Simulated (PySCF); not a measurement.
Input file:

```
{"job": {"kind": "nmr", "xc": "PBE0", "basis": "pcSseg-1"}, "charge": 0, "multiplicity": 1}
C     -1.873391     0.712721     1.291668
C     -1.904427    -0.118366     0.014966
C     -0.591055    -0.015750    -0.768647
C     -0.674188    -0.761591    -2.099448
N      0.481698    -0.577697     0.018184
N      0.436286    -1.844378     0.421478
N      1.494188    -2.106628     1.089210
C      2.265892    -1.006530     1.138393
C      1.628823     0.004760     0.448282
C      2.011492     1.412724     0.184405
H     -1.710621     1.764950     1.063939
H     -2.815720     0.620030     1.824524
H     -1.078304     0.372379     1.951354
H     -2.719452     0.221153    -0.626080
H     -2.071390    -1.167414     0.263073
H     -0.350821     1.038408    -0.946234
H     -1.472977    -0.350682    -2.710709
H      0.264043    -0.676024    -2.644138
H     -0.871731    -1.813929    -1.912409
H      3.206398    -0.998444     1.649151
H      1.284410     2.100769     0.616795
H      2.982885     1.611041     0.629392
H      2.073208     1.605484    -0.887069
```

Run with:

```sh
OMP_NUM_THREADS=1 python probes_run.py task.json out
```

Geometry: GFN2-xTB.

Theory: PBE0/pcSseg-1, SCF density, gas phase, non-relativistic (PySCF).

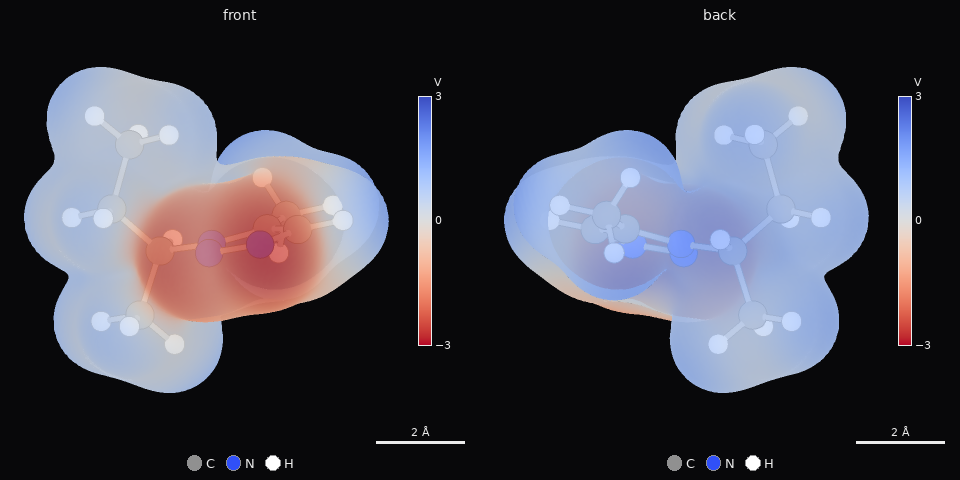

C7H13N3 (SMILES CC[C@H](C)n1nncc1C). The molecular electrostatic potential painted on the density surface at 0.004 e/bohr³, seen from the front and from behind; red is negative and blue positive.

Question: Which sites attract a positive test charge, and which a negative one?

Answer: A positive charge is drawn to the negative regions and a negative charge to the positive ones. The most negative region (about −2.5 V) lies over N7, the most positive (about +1.6 V) over H16. N7 is a likely acceptor of a hydrogen bond.

Question: How polar is the molecule by this calculation?

Answer: Its dipole moment is 4.88 D.

Time and hardware: the PBE0/pcSseg-1 NMR shielding run behind this (23 atoms in its input) took 62 s (wall time) on one thread of Arm Neoverse V1, with a peak memory of 1.1 GiB. The host was shared with other jobs, which can slow a run.
